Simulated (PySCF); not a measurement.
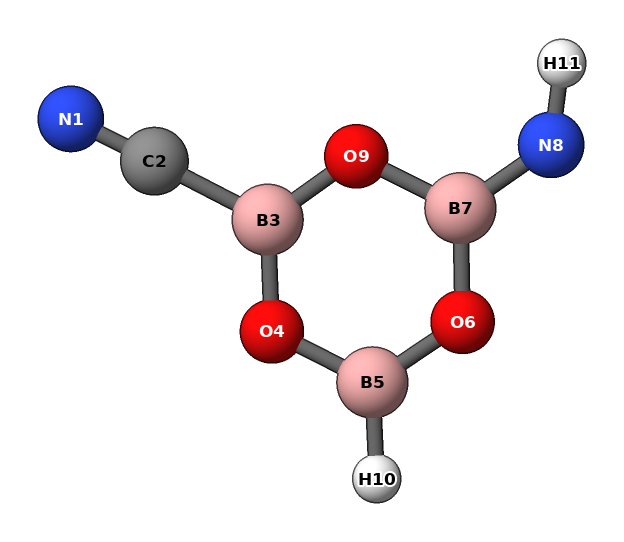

The questions are on Mulliken spin populations. The species is neutral and a spin doublet. The computed structure is the end point of a GFN2-xTB optimisation. No frequency run is at hand to confirm it as a minimum. Properties computed with UKS B3LYP, pcH-1 on B C H N O, non-relativistic (PySCF 2.14.0).

List the Mulliken spin populations.

| atom | value (e) |
| --- | --- |
| N1 | 0.00 |
| C2 | 0.00 |
| B3 | 0.00 |
| O4 | 0.02 |
| B5 | 0.00 |
| O6 | 0.04 |
| B7 | 0.03 |
| N8 | 0.91 |
| O9 | 0.04 |
| H10 | 0.00 |
| H11 | −0.03 |

The run warned: orbitally degenerate or nearly so: second-order g, spin-orbit hyperfine and D do not apply.

Mulliken values depend strongly on the basis set. The geometry is semi-empirical. Around B such bond lengths and angles can be off by a tenth of an ångström or more and by several degrees, and values that hang on the shape move with them.

The PySCF run behind this (11 atoms in its input) took 45 s of wall time on one thread of AMD EPYC 7B13, with a peak memory of 0.88 GiB. The host was shared, so the time is rough.
